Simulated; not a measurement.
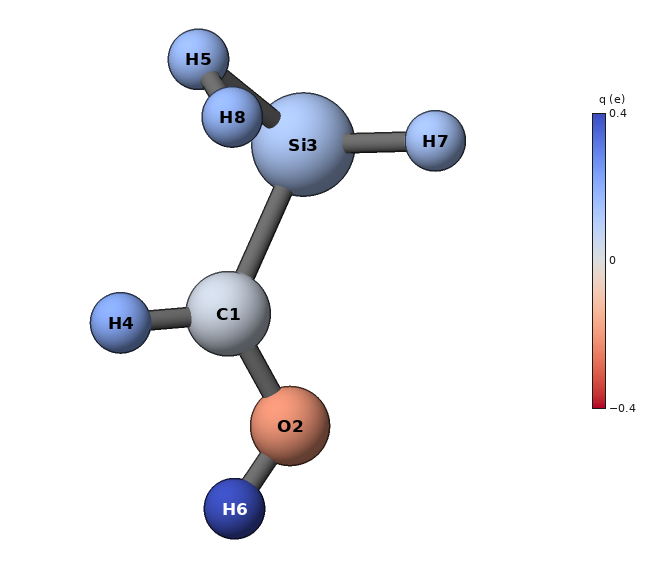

Atoms are coloured by their Mulliken charges. Charge +1, singlet. The geometry was computed by an optimisation with PBE0-D4/def2-TZVP. No frequency run is at hand to confirm it as a minimum. Properties computed with RKS PBE0-D4/def2-TZVP.

List the Mulliken charges.

| atom | value (e) |
| --- | --- |
| C1 | 0.03 |
| O2 | −0.20 |
| Si3 | 0.12 |
| H4 | 0.20 |
| H5 | 0.16 |
| H6 | 0.39 |
| H7 | 0.13 |
| H8 | 0.17 |

Mulliken values depend strongly on the basis set and can even reverse the polarity of a bond.

Timing: the PBE0-D4/def2-TZVP run behind this (8 atoms in its input) took 22 s (wall time) on 2 threads of Arm Neoverse V1. The host was shared, and the program was a development build.
